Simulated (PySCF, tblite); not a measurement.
# C4H13AlOSi: geometry, infrared bands and NMR shifts

Wanted: the infrared bands and NMR shifts of C4H13AlOSi (`C=C[CH2][AlH2-][O+](C)[SiH3]`), by calculation.

Computed with tblite 0.8.0 and PySCF 2.14.0, with density-fitted response routines of our own, on a single molecule in the gas phase. Atoms are numbered from 0 throughout.

### Step 1. Starting geometry

20 atoms, charge 0, multiplicity 1; geometry from: force field or distance geometry start.

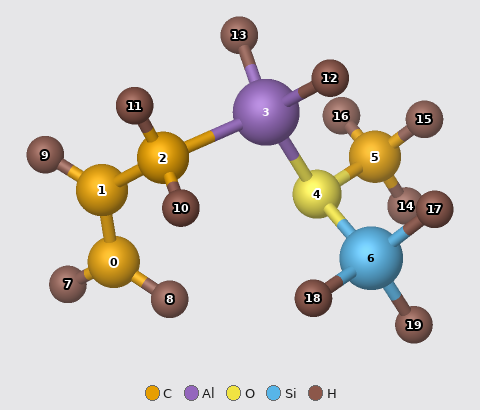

The starting geometry (carbon amber, aluminium purple, oxygen yellow, silicon blue, hydrogen brown), atoms numbered; sticks join atoms by distance.

### Step 2. Relaxing the molecule with GFN2-xTB

What the job is given:

```
{"job": {"kind": "relax", "xc": "GFN2-xTB", "basis": "xTB"}, "charge": 0, "multiplicity": 1}
C      2.054400     0.972400    -1.337100
C      2.295600    -0.292200    -1.024500
C      1.843200    -0.897300     0.284000
Al    -0.135900    -1.250800     0.245400
O     -1.068500     0.315200    -0.070600
C     -2.402000     0.010900    -0.455600
Si    -1.105600     1.187300     1.419000
H      2.417600     1.386700    -2.269000
H      1.482300     1.614000    -0.669300
H      2.888400    -0.906300    -1.687500
H      2.083300    -0.224000     1.126800
H      2.342100    -1.868700     0.441900
H     -0.589200    -1.897100     1.658000
H     -0.436000    -2.310800    -0.911100
H     -2.972800     0.954900    -0.645900
H     -2.946300    -0.592700     0.322500
H     -2.401600    -0.542800    -1.412400
H     -1.774700     0.385700     2.468800
H      0.260800     1.521900     1.855700
H     -1.840300     2.444300     1.247500
```

On the command line:

```sh
$ OMP_NUM_THREADS=1 python probes_run.py task.json out
```

This one command runs all jobs of the session in turn.

Output:

```text
step      E/eV     max force
  0    -600.19335    2.248
  1    -600.36718    1.643
  2    -600.54910    0.774
  3    -600.59728    0.810
  4    -600.64583    0.533
  5    -600.68446    0.412
  6    -600.71662    0.454
  7    -600.74448    0.487
  8    -600.76890    0.357
  9    -600.78892    0.321
 10    -600.80707    0.325
 11    -600.82355    0.313
 12    -600.83675    0.271
 13    -600.84846    0.273
 14    -600.85928    0.236
 15    -600.86796    0.198
 16    -600.87465    0.236
 17    -600.87975    0.210
 18    -600.88388    0.160
 19    -600.88833    0.138
 20    -600.89318    0.164
 21    -600.89785    0.182
 22    -600.90210    0.147
 23    -600.90599    0.148
 24    -600.90932    0.127
 25    -600.91207    0.162
 26    -600.91446    0.155
 27    -600.91676    0.105
 28    -600.91912    0.104
 29    -600.92136    0.102
 30    -600.92316    0.106
 31    -600.92456    0.077
 32    -600.92568    0.080
 33    -600.92658    0.065
 34    -600.92745    0.082
 35    -600.92837    0.079
 36    -600.92935    0.065
 37    -600.93037    0.073
 38    -600.93136    0.088
 39    -600.93225    0.098
 40    -600.93307    0.074
 41    -600.93396    0.088
 42    -600.93500    0.097
 43    -600.93626    0.102
 44    -600.93772    0.116
 45    -600.93935    0.095
 46    -600.94103    0.081
 47    -600.94264    0.089
 48    -600.94424    0.100
 49    -600.94583    0.101
 50    -600.94738    0.090
 51    -600.94884    0.075
 52    -600.95022    0.096
 53    -600.95163    0.109
 54    -600.95343    0.096
 55    -600.95596    0.106
 56    -600.95867    0.102
 57    -600.96104    0.107
 58    -600.96275    0.132
 59    -600.96414    0.109
 60    -600.96563    0.075
 61    -600.96775    0.087
 62    -600.96964    0.111
 63    -600.97176    0.107
 64    -600.97299    0.074
 65    -600.97393    0.063
 66    -600.97487    0.084
 67    -600.97606    0.111
 68    -600.97737    0.119
 69    -600.97859    0.090
 70    -600.97988    0.102
 71    -600.98129    0.094
 72    -600.98298    0.098
 73    -600.98381    0.082
 74    -600.98474    0.052
 75    -600.98557    0.055
 76    -600.98661    0.085
 77    -600.98773    0.102
 78    -600.98884    0.077
 79    -600.98979    0.068
 80    -600.99065    0.065
 81    -600.99164    0.104
 82    -600.99278    0.098
 83    -600.99364    0.083
 84    -600.99433    0.068
 85    -600.99490    0.059
 86    -600.99560    0.072
 87    -600.99661    0.081
 88    -600.99793    0.102
 89    -600.99934    0.102
 90    -601.00056    0.117
 91    -601.00167    0.098
 92    -601.00267    0.093
 93    -601.00395    0.093
 94    -601.00535    0.066
 95    -601.00646    0.081
 96    -601.00751    0.086
 97    -601.00872    0.084
 98    -601.01012    0.080
 99    -601.01119    0.114
100    -601.01254    0.094
101    -601.01387    0.077
102    -601.01534    0.091
103    -601.01666    0.115
104    -601.01813    0.119
105    -601.01931    0.099
106    -601.02009    0.119
107    -601.02133    0.088
108    -601.02250    0.088
109    -601.02334    0.077
110    -601.02423    0.078
111    -601.02507    0.074
112    -601.02576    0.039
113    -601.02621    0.046
114    -601.02661    0.053
115    -601.02711    0.064
116    -601.02784    0.094
117    -601.02875    0.095
118    -601.02946    0.062
119    -601.02989    0.039
120    -601.03021    0.037
121    -601.03040    0.028
122    -601.03051    0.021
123    -601.03058    0.017
124    -601.03068    0.018
125    -601.03082    0.022
126    -601.03100    0.034
127    -601.03123    0.043
128    -601.03148    0.050
129    -601.03176    0.046
130    -601.03206    0.044
131    -601.03239    0.046
132    -601.03275    0.047
133    -601.03310    0.038
134    -601.03338    0.035
135    -601.03360    0.039
136    -601.03381    0.040
137    -601.03406    0.040
138    -601.03433    0.030
139    -601.03461    0.031
140    -601.03491    0.038
141    -601.03525    0.040
142    -601.03563    0.053
143    -601.03602    0.065
144    -601.03642    0.079
145    -601.03685    0.078
146    -601.03743    0.064
147    -601.03823    0.055
148    -601.03889    0.056
149    -601.03955    0.053
150    -601.04018    0.069
151    -601.04088    0.056
152    -601.04176    0.065
153    -601.04265    0.081
154    -601.04365    0.067
155    -601.04463    0.062
156    -601.04587    0.096
157    -601.04679    0.094
158    -601.04767    0.058
159    -601.04821    0.062
160    -601.04866    0.059
161    -601.04908    0.055
162    -601.04952    0.064
163    -601.04990    0.042
164    -601.05023    0.038
165    -601.05056    0.045
166    -601.05105    0.064
167    -601.05169    0.066
168    -601.05227    0.051
169    -601.05275    0.049
170    -601.05326    0.051
171    -601.05396    0.070
172    -601.05482    0.077
173    -601.05562    0.063
174    -601.05626    0.064
175    -601.05686    0.067
176    -601.05762    0.093
177    -601.05891    0.106
178    -601.06166    0.130
179    -601.06372    0.136
180    -601.06465    0.162
181    -601.06689    0.084
182    -601.06792    0.065
183    -601.06898    0.084
184    -601.06963    0.074
185    -601.07046    0.067
186    -601.07097    0.081
187    -601.07138    0.055
188    -601.07177    0.042
189    -601.07244    0.053
190    -601.07304    0.048
191    -601.07359    0.045
192    -601.07396    0.044
193    -601.07428    0.042
194    -601.07462    0.045
195    -601.07515    0.047
196    -601.07567    0.057
197    -601.07609    0.040
198    -601.07641    0.067
199    -601.07666    0.037
200    -601.07681    0.024
201    -601.07690    0.020
202    -601.07696    0.022
203    -601.07701    0.018
204    -601.07705    0.011
205    -601.07708    0.014
206    -601.07711    0.016
207    -601.07715    0.018
208    -601.07721    0.018
209    -601.07728    0.019
210    -601.07736    0.020
211    -601.07744    0.021
212    -601.07752    0.019
213    -601.07760    0.017
214    -601.07767    0.015
215    -601.07775    0.024
216    -601.07784    0.024
217    -601.07794    0.023
218    -601.07803    0.028
219    -601.07814    0.027
220    -601.07826    0.033
221    -601.07844    0.036
222    -601.07863    0.035
223    -601.07884    0.037
224    -601.07911    0.035
225    -601.07953    0.053
226    -601.08012    0.067
227    -601.08074    0.067
228    -601.08125    0.085
229    -601.08183    0.054
230    -601.08183    0.061
231    -601.08231    0.042
232    -601.08247    0.030
233    -601.08268    0.021
234    -601.08280    0.025
235    -601.08292    0.024
236    -601.08305    0.023
237    -601.08319    0.027
238    -601.08339    0.031
239    -601.08370    0.037
240    -601.08414    0.048
241    -601.08469    0.069
242    -601.08540    0.081
243    -601.08618    0.076
244    -601.08682    0.050
245    -601.08734    0.045
246    -601.08773    0.070
247    -601.08825    0.074
248    -601.08897    0.057
249    -601.08972    0.059
250    -601.09022    0.062
251    -601.09094    0.059
252    -601.09206    0.072
253    -601.09343    0.096
254    -601.09526    0.120
255    -601.09682    0.179
256    -601.09754    0.313
257    -601.10033    0.202
258    -601.10237    0.086
259    -601.10455    0.134
260    -601.10618    0.303
261    -601.11026    0.139
262    -601.11450    0.140
263    -601.11771    0.284
264    -601.12159    0.093
265    -601.12380    0.098
266    -601.12661    0.240
267    -601.12973    0.108
268    -601.13183    0.087
269    -601.13411    0.137
270    -601.13567    0.060
271    -601.13655    0.085
272    -601.13736    0.075
273    -601.13824    0.069
274    -601.13994    0.091
275    -601.14113    0.083
276    -601.14282    0.079
277    -601.14389    0.067
278    -601.14467    0.076
279    -601.14528    0.056
280    -601.14573    0.046
281    -601.14620    0.036
282    -601.14646    0.049
283    -601.14668    0.031
284    -601.14684    0.028
285    -601.14699    0.030
286    -601.14708    0.023
287    -601.14712    0.012
288    -601.14714    0.009
```

Run time: 2.5 s. Hardware: 1 thread of Arm Neoverse V1, shared host; peak memory 0.18 GiB.

Relaxation path: (not every step is listed)

```
step  energy from step 0 (eV)  largest force (eV/Å)
   0                   0.0000                2.2478
   1                  -0.1738                1.6434
   2                  -0.3557                0.7735
   3                  -0.4039                0.8096
   4                  -0.4525                0.5334
   5                  -0.4911                0.4118
   6                  -0.5233                0.4544
   7                  -0.5511                0.4866
   8                  -0.5756                0.3572
  35                  -0.7350                0.0790
  62                  -0.7763                0.1113
  89                  -0.8060                0.1022
 116                  -0.8345                0.0941
 143                  -0.8427                0.0652
 170                  -0.8599                0.0513
 197                  -0.8827                0.0399
 224                  -0.8858                0.0351
 251                  -0.8976                0.0589
 278                  -0.9513                0.0759
 283                  -0.9533                0.0315
 284                  -0.9535                0.0282
 285                  -0.9536                0.0301
 286                  -0.9537                0.0230
 287                  -0.9538                0.0119
 288                  -0.9538                0.0085
```

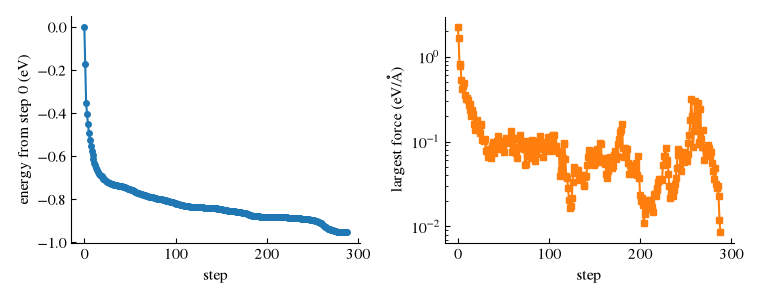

Energy and force, step by step.

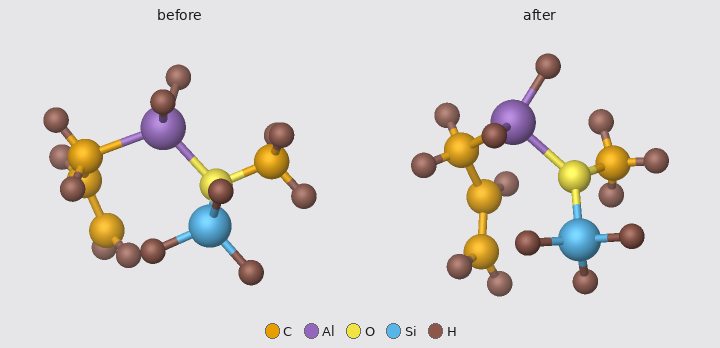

Before and after, at one scale.

Close pairs (by a distance rule), those that changed most:

```
   bond  before (Å)  after (Å)  change (Å)
 Al3–O4       1.850      1.937      +0.087
Al3–H12       1.618      1.565      -0.053
 O4–Si6       1.727      1.674      -0.052
 C5–H15       1.125      1.092      -0.034
 C2–Al3       2.011      2.041      +0.031
  C1–C2       1.511      1.480      -0.031
Al3–H13       1.597      1.568      -0.029
 C5–H14       1.119      1.091      -0.029
```

The final coordinates are the input of the step that follows.

### Step 3. Infrared spectrum with GFN2-xTB

What the job is given:

```
{"job": {"kind": "ir", "xc": "GFN2-xTB", "basis": "xTB"}, "charge": 0, "multiplicity": 1}
C      1.744667     1.293958    -0.707996
C      1.532224     0.045500    -1.109719
C      1.660018    -1.161447    -0.262016
Al     0.026278    -1.641864     0.863685
O     -1.111047    -0.113826     0.514798
C     -1.791579    -0.224982    -0.716962
Si    -1.156705     1.341776     1.340728
H      1.608135     2.138609    -1.363817
H      2.087726     1.513191     0.290965
H      1.198075    -0.125441    -2.128897
H      2.441204    -0.992619     0.497544
H      2.001035    -2.006956    -0.873849
H      0.154287    -1.467103     2.413549
H     -0.941392    -2.785483     0.399438
H     -1.436137     0.529799    -1.419761
H     -2.867046    -0.108712    -0.570239
H     -1.588913    -1.218764    -1.121511
H     -2.538320     1.456096     1.818347
H     -0.160131     1.165680     2.374219
H     -0.867528     2.373265     0.348161
```

Output:

```text
mode    cm-1     km/mol
  1      35.5      1.45
  2      41.7      0.87
  3      89.4      4.91
  4     123.4      2.13
  5     137.2      1.13
  6     156.1      0.29
  7     166.0      0.22
  8     190.7      0.48
  9     251.5      2.90
 10     282.1      7.38
 11     329.3      4.27
 12     332.6      7.65
 13     411.7     14.90
 14     478.3      8.15
 15     499.7      3.84
 16     579.5      9.72
 17     601.1    118.53
 18     609.1     30.23
 19     625.3    201.60
 20     675.3    483.15
 21     719.0     38.17
 22     734.7    270.49
 23     771.1    275.81
 24     796.8    438.61
 25     806.4    146.51
 26     836.2     20.30
 27     950.4     20.73
 28    1013.0     18.45
 29    1024.9     30.70
 30    1066.3    105.14
 31    1096.7    142.80
 32    1131.1      1.48
 33    1139.6      6.29
 34    1179.2     18.73
 35    1300.8      4.34
 36    1409.7     21.30
 37    1411.3     10.61
 38    1447.9      1.13
 39    1466.2     10.23
 40    1469.6      5.13
 41    1662.7    497.71
 42    1674.0    155.69
 43    1688.1    107.94
 44    2244.8    285.01
 45    2296.8    171.14
 46    2415.4    178.70
 47    2839.2     46.04
 48    2887.8     43.26
 49    2972.8      3.78
 50    2977.6     23.96
 51    2985.8     16.28
 52    3008.2     64.80
 53    3080.2     26.34
 54    3102.1     79.78
```

Wall time 0.86 s (1 thread of Arm Neoverse V1, shared host); peak memory 0.18 GiB.

The strongest bands and the atoms that carry them (share of the mass-weighted mode):

```
cm⁻¹  km/mol                                   atoms
 625   201.6    H13 13 %, H7 13 %, C1 12 %, H19 12 %
 675   483.1                       O4 20 %, Si6 14 %
 735   270.5                      H18 37 %, H17 14 %
 771   275.8                      H19 39 %, H17 39 %
 797   438.6  H13 32 %, H12 28 %, H17 18 %, H19 14 %
1663   497.7                      H13 75 %, H12 19 %
2245   285.0                                H17 95 %
2415   178.7                                H18 97 %
```

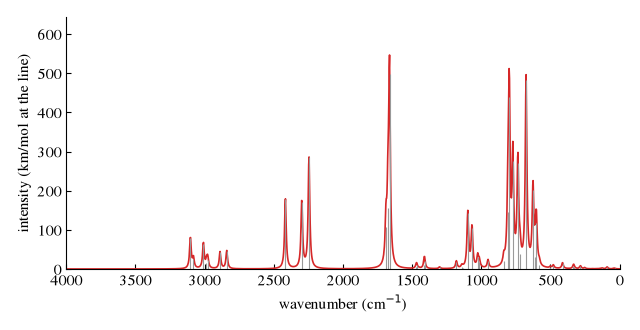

The infrared spectrum from these modes, unscaled. Lines are broadened to a width of 14 cm⁻¹ (Lorentzian).

(Part 1 of 2 ends here.)
